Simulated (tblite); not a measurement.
**Geometry relaxation of C₃H₇F₃OSi (part 1 of 2)**

The run: geometry relaxation of C₃H₇F₃OSi, SMILES CCO[SiH2]C(F)(F)F. Method and program: GFN2-xTB geometry optimisation, gas phase (tblite 0.8.0).

It belongs to a series of runs on one base structure; here: H on Si replaced by OC2H5.

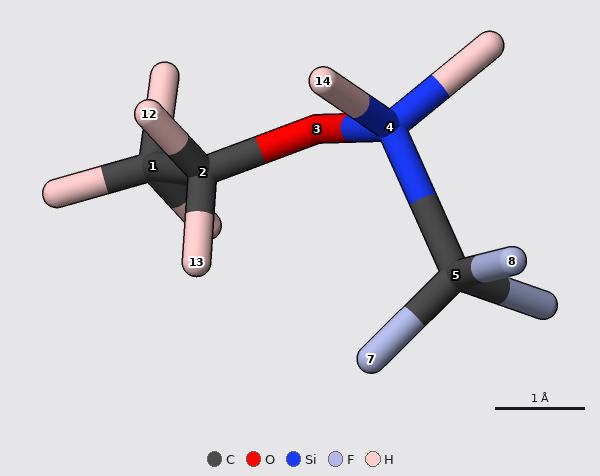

*The starting structure (stick view, seen at a tilt; atoms are numbered from 1 in the order of the input).*

Bond lengths as drawn: C–C 1.51 Å, C–F 1.37 to 1.41 Å, C–H 1.10 to 1.13 Å, C–O 1.39 Å, C–Si 1.88 Å, H–Si 1.46 to 1.47 Å and O–Si 1.70 Å.

## Input file
```
{"job": {"kind": "relax", "xc": "GFN2-xTB", "basis": "xTB"}, "charge": 0, "multiplicity": 1}
C     -2.401900    -0.516600     0.641100
C     -1.139900     0.276600     0.391300
O     -0.468700    -0.366200    -0.636500
Si     0.994700     0.366600    -1.088900
C      2.406600    -0.155100     0.038500
F      2.692900    -1.486700    -0.085800
F      2.203400     0.260100     1.326600
F      3.538300     0.539500    -0.430300
H     -2.086200    -1.526300     0.969200
H     -2.969800    -0.688500    -0.312600
H     -3.062900    -0.036000     1.417000
H     -1.433600     1.287500     0.075700
H     -0.534600     0.389500     1.320900
H      0.944500     1.819900    -1.227800
H      1.312700    -0.156400    -2.420100
```

The first line tells a small driver script what to run in tblite; the rest is the geometry in Å.

Command:
```bash
OMP_NUM_THREADS=1 python <driver script> task.json out
```

## Log
```
step      E/eV     max force
  0    -816.80358    3.191
  1    -817.14999    1.111
  2    -817.26878    1.019
  3    -817.32642    0.703
  4    -817.36273    0.522
  5    -817.37754    0.381
  6    -817.39671    0.364
  7    -817.40683    0.254
  8    -817.41503    0.248
  9    -817.42209    0.208
 10    -817.42973    0.250
 11    -817.43657    0.219
 12    -817.44237    0.220
 13    -817.44775    0.227
 14    -817.45317    0.189
 15    -817.45718    0.131
 16    -817.45948    0.118
 17    -817.46129    0.121
 18    -817.46391    0.178
 19    -817.46827    0.225
 20    -817.47394    0.213
 21    -817.47861    0.132
 22    -817.48155    0.127
 23    -817.48381    0.137
 24    -817.48620    0.135
 25    -817.48876    0.106
 26    -817.49078    0.114
 27    -817.49222    0.107
 28    -817.49339    0.077
 29    -817.49446    0.079
 30    -817.49534    0.061
 31    -817.49601    0.064
 32    -817.49658    0.055
 33    -817.49719    0.067
 34    -817.49780    0.063
 35    -817.49831    0.044
 36    -817.49863    0.033
 37    -817.49883    0.037
 38    -817.49899    0.039
 39    -817.49918    0.040
 40    -817.49939    0.040
 41    -817.49959    0.037
 42    -817.49979    0.037
 43    -817.49999    0.033
 44    -817.50022    0.038
 45    -817.50049    0.037
 46    -817.50074    0.036
 47    -817.50093    0.036
 48    -817.50110    0.034
 49    -817.50131    0.038
 50    -817.50156    0.040
 51    -817.50185    0.041
 52    -817.50215    0.054
 53    -817.50247    0.051
 54    -817.50292    0.052
 55    -817.50356    0.074
 56    -817.50437    0.082
 57    -817.50518    0.076
 58    -817.50587    0.073
 59    -817.50634    0.045
 60    -817.50668    0.044
 61    -817.50692    0.042
 62    -817.50712    0.037
 63    -817.50733    0.037
 64    -817.50752    0.038
 65    -817.50779    0.044
 66    -817.50799    0.037
 67    -817.50812    0.023
 68    -817.50821    0.017
 69    -817.50827    0.016
 70    -817.50831    0.013
 71    -817.50834    0.014
 72    -817.50838    0.015
 73    -817.50843    0.018
 74    -817.50850    0.022
 75    -817.50855    0.019
 76    -817.50859    0.011
 77    -817.50860    0.010
 78    -817.50862    0.010
```

## Trajectory as extended XYZ (Å, eV, eV/Å), 32 of the 79 frames kept, from step=0 to step=78
```
15
Properties=species:S:1:pos:R:3:forces:R:3 step=0 energy=-816.80358
C    -2.4019   -0.5166    0.6411   -0.9080  -0.8340   0.3560
C    -1.1399    0.2766    0.3913   -1.1190   0.6530   0.8440
O    -0.4687   -0.3662   -0.6365    2.8590   1.0950  -0.9010
Si    0.9947    0.3666   -1.0889   -2.4580  -0.7980  -1.5310
C     2.4066   -0.1551    0.0385    1.2160   0.4970  -0.1460
F     2.6929   -1.4867   -0.0858    0.0130   1.2630   0.8700
F     2.2034    0.2601    1.3266    0.7000  -0.9540  -0.7030
F     3.5383    0.5395   -0.4303   -0.8940  -0.9700   0.8960
H    -2.0862   -1.5263    0.9692   -0.3780   0.5040   0.0830
H    -2.9698   -0.6885   -0.3126    0.4960   0.4790   0.8930
H    -3.0629   -0.0360    1.4170    0.7140  -0.5620  -0.8800
H    -1.4336    1.2875    0.0757    0.1420   0.0730  -0.0100
H    -0.5346    0.3895    1.3209   -0.2810  -0.2530  -0.4650
H     0.9445    1.8199   -1.2278    0.0180  -0.0130   0.4010
H     1.3127   -0.1564   -2.4201   -0.1190  -0.1820   0.2940
15
Properties=species:S:1:pos:R:3:forces:R:3 step=3 energy=-817.32642
C    -2.4163   -0.5424    0.6472    0.2840   0.0440  -0.0540
C    -1.1763    0.2869    0.4059    0.1080   0.0570  -0.1350
O    -0.4030   -0.3173   -0.6358   -0.3230   0.1640   0.2830
Si    0.9426    0.3582   -1.1559    0.3420   0.3210  -0.1580
C     2.4163   -0.1226    0.0069   -0.2870   0.0150  -0.0640
F     2.6994   -1.4419   -0.0393   -0.0070   0.0840   0.2460
F     2.2381    0.2144    1.3073    0.0840  -0.2060  -0.0330
F     3.5257    0.5067   -0.3929    0.5090   0.1550   0.0270
H    -2.1039   -1.5181    0.9812   -0.0800  -0.3100   0.2350
H    -2.9561   -0.6669   -0.2805   -0.1770   0.0660  -0.1500
H    -3.0402   -0.0591    1.3862   -0.1090  -0.0360   0.0970
H    -1.4313    1.2952    0.0747   -0.1360   0.0930   0.0430
H    -0.5509    0.3759    1.3017   -0.1760  -0.1030   0.0280
H     0.9444    1.8149   -1.2061   -0.0110   0.1080   0.1710
H     1.3072   -0.1758   -2.4227   -0.0220  -0.4540  -0.5360
15
Properties=species:S:1:pos:R:3:forces:R:3 step=5 energy=-817.37754
C    -2.4075   -0.5480    0.6458   -0.0850  -0.0450  -0.0010
C    -1.1797    0.2928    0.4030    0.0580   0.0770   0.0290
O    -0.4006   -0.2957   -0.6237    0.1790   0.0970  -0.2490
Si    0.9476    0.3704   -1.1829    0.0820  -0.0820  -0.0650
C     2.4094   -0.1129   -0.0039    0.3490  -0.0510   0.1440
F     2.7001   -1.4277   -0.0160   -0.0690  -0.1310  -0.0940
F     2.2497    0.1938    1.3017   -0.1580   0.1320   0.0470
F     3.5472    0.5058   -0.3816    0.1410   0.0820  -0.0100
H    -2.1130   -1.5313    0.9961   -0.0440  -0.0640   0.0440
H    -2.9616   -0.6582   -0.2795   -0.0740  -0.0330  -0.0740
H    -3.0398   -0.0672    1.3835   -0.0410  -0.0240   0.0790
H    -1.4390    1.3027    0.0773   -0.1700   0.0760   0.0890
H    -0.5642    0.3675    1.3002   -0.0550   0.0130   0.1950
H     0.9438    1.8212   -1.1914    0.0110   0.2170   0.0670
H     1.3032   -0.2051   -2.4505   -0.1230  -0.2650  -0.2010
15
Properties=species:S:1:pos:R:3:forces:R:3 step=8 energy=-817.41503
C    -2.4100   -0.5567    0.6433   -0.0190   0.0180  -0.0170
C    -1.1789    0.3001    0.4032   -0.0580  -0.0740   0.0180
O    -0.3856   -0.2643   -0.6374    0.0080   0.1650   0.0110
Si    0.9714    0.3759   -1.2132    0.0830   0.0390   0.0070
C     2.4368   -0.1088   -0.0026   -0.0320   0.0140  -0.0870
F     2.6966   -1.4323   -0.0110    0.0790   0.0210  -0.0900
F     2.2411    0.1970    1.3015   -0.0350   0.1350  -0.1060
F     3.5810    0.5109   -0.3693    0.0490  -0.1100   0.1440
H    -2.1261   -1.5435    1.0083   -0.0190   0.0970  -0.1180
H    -2.9720   -0.6572   -0.2832    0.0280  -0.0740   0.0610
H    -3.0423   -0.0775    1.3885    0.0380  -0.0250  -0.0320
H    -1.4641    1.3137    0.0922   -0.0330  -0.0990   0.1140
H    -0.5811    0.3637    1.3188   -0.0250   0.0300  -0.0430
H     0.9468    1.8433   -1.1739    0.0940  -0.1250  -0.0530
H     1.2817   -0.2562   -2.4870   -0.1570  -0.0130   0.1910
15
Properties=species:S:1:pos:R:3:forces:R:3 step=10 energy=-817.42973
C    -2.4141   -0.5587    0.6409    0.1080   0.0320  -0.0370
C    -1.1824    0.2976    0.4055    0.0390   0.0300  -0.0350
O    -0.3769   -0.2376   -0.6460   -0.1650   0.0630   0.1770
Si    0.9883    0.3798   -1.2226   -0.0350   0.0800   0.1320
C     2.4501   -0.1075   -0.0069   -0.1510   0.0110  -0.0970
F     2.7012   -1.4348   -0.0198    0.0650   0.1130   0.0280
F     2.2314    0.2133    1.2927    0.0030  -0.0090  -0.1570
F     3.5999    0.5046   -0.3528    0.1340  -0.0700   0.0930
H    -2.1327   -1.5406    1.0023    0.0460  -0.1110  -0.0350
H    -2.9746   -0.6644   -0.2810   -0.0470  -0.0360  -0.0590
H    -3.0407   -0.0833    1.3890   -0.0240   0.0370   0.0050
H    -1.4790    1.3102    0.1093   -0.0170  -0.0220   0.0560
H    -0.5898    0.3655    1.3252   -0.0040  -0.0320  -0.0880
H     0.9570    1.8438   -1.1720    0.1420  -0.0610  -0.0890
H     1.2578   -0.2797   -2.4860   -0.0930  -0.0240   0.1070
15
Properties=species:S:1:pos:R:3:forces:R:3 step=13 energy=-817.44775
C    -2.4129   -0.5629    0.6348   -0.0430  -0.0910   0.0090
C    -1.1868    0.3001    0.4084   -0.0670   0.0820   0.0660
O    -0.3780   -0.1985   -0.6419   -0.0170  -0.1130  -0.0140
Si    0.9981    0.3888   -1.2212   -0.1370  -0.0360   0.0190
C     2.4603   -0.1026   -0.0233    0.1470   0.0260   0.0120
F     2.7130   -1.4265   -0.0272   -0.0460  -0.0280   0.0590
F     2.2163    0.2327    1.2648   -0.0770  -0.0570   0.0300
F     3.6366    0.4875   -0.3217    0.0270   0.0410  -0.0740
H    -2.1345   -1.5489    0.9895    0.0680  -0.0780  -0.0030
H    -2.9815   -0.6765   -0.2836    0.0130   0.0420  -0.0350
H    -3.0392   -0.0880    1.3871    0.0050  -0.0250  -0.0460
H    -1.5014    1.3090    0.1369   -0.0310   0.1600  -0.0210
H    -0.5987    0.3634    1.3262    0.0600  -0.0400   0.0590
H     0.9902    1.8427   -1.1820    0.1460   0.1450  -0.0960
H     1.2142   -0.3124   -2.4687   -0.0460  -0.0280   0.0350
15
Properties=species:S:1:pos:R:3:forces:R:3 step=15 energy=-817.45718
C    -2.4130   -0.5711    0.6313   -0.0610  -0.0320   0.0210
C    -1.1936    0.3079    0.4141   -0.0810  -0.0060   0.0690
O    -0.3849   -0.1858   -0.6362    0.0530  -0.0270  -0.0570
Si    0.9932    0.3934   -1.2164   -0.0080   0.0110  -0.0850
C     2.4728   -0.0977   -0.0333    0.0770  -0.0020   0.0470
F     2.7169   -1.4224   -0.0258   -0.0470  -0.0700   0.0220
F     2.2025    0.2381    1.2498   -0.0250  -0.0140   0.0900
F     3.6605    0.4808   -0.3098   -0.0720   0.0580  -0.0840
H    -2.1290   -1.5614    0.9817    0.0300   0.0700  -0.0360
H    -2.9847   -0.6802   -0.2888    0.0820   0.0410   0.0330
H    -3.0389   -0.0921    1.3826   -0.0130  -0.1100  -0.0340
H    -1.5157    1.3203    0.1510    0.0130   0.0410   0.0080
H    -0.5989    0.3586    1.3295   -0.0050   0.0070   0.0580
H     1.0224    1.8519   -1.1972    0.0950   0.0450  -0.0790
H     1.1858   -0.3321   -2.4545   -0.0380  -0.0120   0.0270
15
Properties=species:S:1:pos:R:3:forces:R:3 step=18 energy=-817.46391
C    -2.4152   -0.5761    0.6308    0.0760   0.0640  -0.0190
C    -1.2012    0.3119    0.4222    0.1000   0.0040  -0.0420
O    -0.3868   -0.1802   -0.6346   -0.0140   0.1220   0.0720
Si    0.9908    0.3987   -1.2190    0.0570   0.0220   0.0380
C     2.4801   -0.0968   -0.0329   -0.1760  -0.0240   0.0060
F     2.7139   -1.4260   -0.0214    0.0100   0.0540   0.0110
F     2.1949    0.2381    1.2510    0.0850  -0.0100  -0.0080
F     3.6641    0.4844   -0.3140   -0.0870  -0.0110   0.0060
H    -2.1206   -1.5628    0.9736    0.0290  -0.0180  -0.0120
H    -2.9779   -0.6775   -0.2914    0.0070   0.0000  -0.0580
H    -3.0445   -0.1075    1.3796   -0.0900  -0.0590   0.0670
H    -1.5204    1.3288    0.1600    0.0280  -0.0730   0.0400
H    -0.6010    0.3568    1.3369   -0.0570   0.0160  -0.0010
H     1.0527    1.8607   -1.2172    0.0480  -0.0520  -0.0630
H     1.1666   -0.3444   -2.4456   -0.0160  -0.0330  -0.0360
15
Properties=species:S:1:pos:R:3:forces:R:3 step=20 energy=-817.47394
C    -2.4139   -0.5791    0.6285    0.0950   0.0340  -0.0430
C    -1.2066    0.3185    0.4348    0.1500   0.0740  -0.0410
O    -0.3857   -0.1525   -0.6274   -0.0520   0.1480   0.1060
Si    0.9934    0.4100   -1.2241    0.0460  -0.0400   0.0980
C     2.4764   -0.0977   -0.0307   -0.2120  -0.0080  -0.0170
F     2.7091   -1.4276   -0.0132    0.0310   0.1090  -0.0170
F     2.1910    0.2385    1.2539    0.1120   0.0070  -0.0490
F     3.6569    0.4891   -0.3204   -0.0920  -0.0700   0.0610
H    -2.1027   -1.5629    0.9552    0.0330  -0.1380   0.0080
H    -2.9618   -0.6724   -0.3002   -0.0690  -0.0290  -0.1320
H    -3.0641   -0.1460    1.3802   -0.0340   0.0230   0.0620
H    -1.5259    1.3352    0.1829   -0.0190   0.0020   0.0330
H    -0.6125    0.3566    1.3519    0.0000   0.0110   0.0290
H     1.1147    1.8699   -1.2619   -0.0120  -0.1010  -0.0400
H     1.1274   -0.3715   -2.4315    0.0220  -0.0230  -0.0590
15
Properties=species:S:1:pos:R:3:forces:R:3 step=23 energy=-817.48381
C    -2.4081   -0.5830    0.6222   -0.0030  -0.0600  -0.0300
C    -1.2058    0.3313    0.4485   -0.0730   0.0450   0.0790
O    -0.3862   -0.1121   -0.6145   -0.0050   0.0290  -0.0150
Si    0.9976    0.4153   -1.2244   -0.0300  -0.0700  -0.0430
C     2.4602   -0.0980   -0.0301    0.0640   0.0040   0.0430
F     2.7069   -1.4220   -0.0091   -0.0380  -0.0470  -0.0280
F     2.1944    0.2423    1.2536   -0.0200   0.0240   0.0630
F     3.6419    0.4863   -0.3202   -0.0140   0.0200  -0.0320
H    -2.0836   -1.5718    0.9350   -0.0040  -0.0180  -0.0450
H    -2.9502   -0.6707   -0.3163    0.0180  -0.0070   0.0100
H    -3.0792   -0.1813    1.3808    0.1150   0.0110  -0.0730
H    -1.5349    1.3452    0.2095   -0.0530   0.0970   0.0490
H    -0.6210    0.3582    1.3705    0.0410   0.0250   0.0580
H     1.1730    1.8661   -1.3090   -0.0440  -0.0620  -0.0230
H     1.0906   -0.3979   -2.4183    0.0460   0.0090  -0.0150
15
Properties=species:S:1:pos:R:3:forces:R:3 step=25 energy=-817.48876
C    -2.4029   -0.5895    0.6153   -0.0010   0.0030   0.0110
C    -1.2083    0.3430    0.4605   -0.0810  -0.0190   0.0330
O    -0.3891   -0.0875   -0.6074   -0.0190  -0.0040  -0.0210
Si    0.9987    0.4105   -1.2264   -0.0440  -0.0230  -0.0540
C     2.4539   -0.0978   -0.0263    0.0970   0.0000   0.0300
F     2.7031   -1.4213   -0.0105   -0.0510  -0.0680   0.0230
F     2.1966    0.2466    1.2580   -0.0450  -0.0190   0.0470
F     3.6336    0.4854   -0.3212    0.0440   0.0530  -0.0520
H    -2.0754   -1.5815    0.9223    0.0000   0.0690  -0.0750
H    -2.9457   -0.6715   -0.3257    0.0820   0.0090   0.0670
H    -3.0752   -0.1944    1.3757    0.0690  -0.0190  -0.0570
H    -1.5453    1.3590    0.2273   -0.0280  -0.0030   0.0950
H    -0.6211    0.3616    1.3849   -0.0310   0.0360  -0.0250
H     1.1928    1.8556   -1.3319   -0.0400  -0.0150  -0.0280
H     1.0798   -0.4100   -2.4166    0.0480   0.0000   0.0060
15
Properties=species:S:1:pos:R:3:forces:R:3 step=28 energy=-817.49339
C    -2.3956   -0.5949    0.6088    0.0200   0.0350   0.0130
C    -1.2160    0.3553    0.4764    0.0480   0.0010  -0.0440
O    -0.3954   -0.0555   -0.5995   -0.0310   0.0040  -0.0140
Si    0.9970    0.4067   -1.2320    0.0060   0.0170   0.0330
C     2.4522   -0.0980   -0.0205   -0.0340  -0.0020  -0.0360
F     2.6937   -1.4251   -0.0063    0.0060   0.0320   0.0450
F     2.1953    0.2477    1.2657    0.0110  -0.0390  -0.0500
F     3.6274    0.4894   -0.3276    0.0250  -0.0270   0.0240
H    -2.0607   -1.5868    0.8977    0.0510  -0.0040  -0.0220
H    -2.9299   -0.6700   -0.3338    0.0200   0.0240  -0.0350
H    -3.0719   -0.2180    1.3681   -0.0510   0.0050   0.0570
H    -1.5607    1.3733    0.2617   -0.0350  -0.0300   0.0620
H    -0.6278    0.3688    1.4002   -0.0250   0.0070  -0.0240
H     1.2225    1.8445   -1.3693   -0.0520  -0.0070  -0.0220
H     1.0655   -0.4295   -2.4116    0.0420  -0.0170   0.0140
15
Properties=species:S:1:pos:R:3:forces:R:3 step=30 energy=-817.49534
C    -2.3916   -0.5950    0.6071   -0.0180  -0.0110   0.0000
C    -1.2180    0.3603    0.4809    0.0180   0.0230   0.0030
O    -0.4002   -0.0400   -0.5982   -0.0050   0.0090  -0.0360
Si    0.9958    0.4061   -1.2328    0.0180  -0.0020   0.0110
C     2.4516   -0.0979   -0.0215   -0.0240  -0.0080  -0.0150
F     2.6901   -1.4251   -0.0012    0.0230   0.0150   0.0040
F     2.1938    0.2460    1.2643    0.0050   0.0060  -0.0270
F     3.6288    0.4885   -0.3275   -0.0120  -0.0490   0.0290
H    -2.0504   -1.5878    0.8832    0.0480  -0.0180   0.0160
H    -2.9201   -0.6677   -0.3384   -0.0160   0.0380  -0.0450
H    -3.0728   -0.2282    1.3679   -0.0340  -0.0130   0.0400
H    -1.5716    1.3772    0.2841   -0.0290   0.0250  -0.0110
H    -0.6330    0.3729    1.4043    0.0410  -0.0220   0.0240
H     1.2315    1.8389   -1.3881   -0.0490   0.0230  -0.0160
H     1.0617   -0.4401   -2.4062    0.0340  -0.0160   0.0230
15
Properties=species:S:1:pos:R:3:forces:R:3 step=33 energy=-817.49719
C    -2.3901   -0.5955    0.6062    0.0010  -0.0040  -0.0010
C    -1.2183    0.3656    0.4841   -0.0360  -0.0010   0.0290
O    -0.4058   -0.0289   -0.6021   -0.0080   0.0300   0.0080
Si    0.9962    0.4041   -1.2330   -0.0190   0.0120  -0.0210
C     2.4500   -0.0992   -0.0230    0.0220  -0.0140   0.0250
F     2.6896   -1.4253    0.0026   -0.0010  -0.0400  -0.0200
F     2.1929    0.2455    1.2614   -0.0290   0.0340   0.0260
F     3.6299    0.4822   -0.3245    0.0040  -0.0080  -0.0090
H    -2.0388   -1.5887    0.8748   -0.0080   0.0310   0.0000
H    -2.9147   -0.6608   -0.3445   -0.0010   0.0230   0.0390
H    -3.0740   -0.2351    1.3713    0.0200  -0.0560  -0.0310
H    -1.5829    1.3818    0.2987    0.0250   0.0050  -0.0350
H    -0.6310    0.3738    1.4076    0.0320  -0.0210  -0.0220
H     1.2228    1.8363   -1.3999   -0.0230   0.0320  -0.0080
H     1.0698   -0.4479   -2.4015    0.0200  -0.0230   0.0180
15
Properties=species:S:1:pos:R:3:forces:R:3 step=35 energy=-817.49831
C    -2.3893   -0.5957    0.6059    0.0330   0.0180   0.0010
C    -1.2202    0.3690    0.4876    0.0060  -0.0010  -0.0130
O    -0.4098   -0.0210   -0.6045   -0.0070   0.0280   0.0260
Si    0.9954    0.4045   -1.2344   -0.0210   0.0230   0.0020
C     2.4492   -0.1015   -0.0218   -0.0030  -0.0020   0.0110
F     2.6893   -1.4283    0.0041   -0.0250  -0.0120  -0.0050
F     2.1908    0.2469    1.2619   -0.0170   0.0090   0.0090
F     3.6295    0.4774   -0.3240    0.0150   0.0080  -0.0080
H    -2.0312   -1.5871    0.8711   -0.0240   0.0070  -0.0200
H    -2.9119   -0.6534   -0.3462   -0.0070  -0.0090   0.0420
H    -3.0751   -0.2444    1.3725    0.0130  -0.0350  -0.0160
H    -1.5869    1.3851    0.3031    0.0400  -0.0110  -0.0050
H    -0.6264    0.3719    1.4080   -0.0020  -0.0020  -0.0410
H     1.2142    1.8387   -1.4076   -0.0070  -0.0040   0.0020
H     1.0780   -0.4542   -2.3976    0.0060  -0.0190   0.0150
15
Properties=species:S:1:pos:R:3:forces:R:3 step=38 energy=-817.49899
C    -2.3855   -0.5960    0.6045   -0.0030  -0.0070  -0.0010
C    -1.2215    0.3737    0.4914    0.0160   0.0040  -0.0120
O    -0.4127   -0.0065   -0.6029    0.0110  -0.0110  -0.0250
Si    0.9938    0.4070   -1.2356    0.0180  -0.0030   0.0000
C     2.4476   -0.1022   -0.0209   -0.0100   0.0160  -0.0070
F     2.6854   -1.4299    0.0053   -0.0340   0.0170   0.0070
F     2.1874    0.2494    1.2621   -0.0010  -0.0080  -0.0060
F     3.6298    0.4744   -0.3233   -0.0070  -0.0020   0.0060
H    -2.0253   -1.5876    0.8618    0.0050  -0.0200  -0.0140
H    -2.9088   -0.6501   -0.3461   -0.0190  -0.0070  -0.0060
H    -3.0757   -0.2585    1.3716    0.0050   0.0040   0.0220
H    -1.5889    1.3894    0.3122    0.0120   0.0180   0.0050
H    -0.6251    0.3715    1.4084    0.0100   0.0060   0.0080
H     1.2187    1.8384   -1.4206   -0.0030  -0.0010   0.0050
H     1.0762   -0.4649   -2.3899   -0.0030  -0.0060   0.0190
```

The GFN2-xTB geometry optimisation behind this (15 atoms in its input) took 0.78 s of wall time on one thread of Arm Neoverse N1, with a peak memory of 0.18 GiB. The host was shared with other jobs.
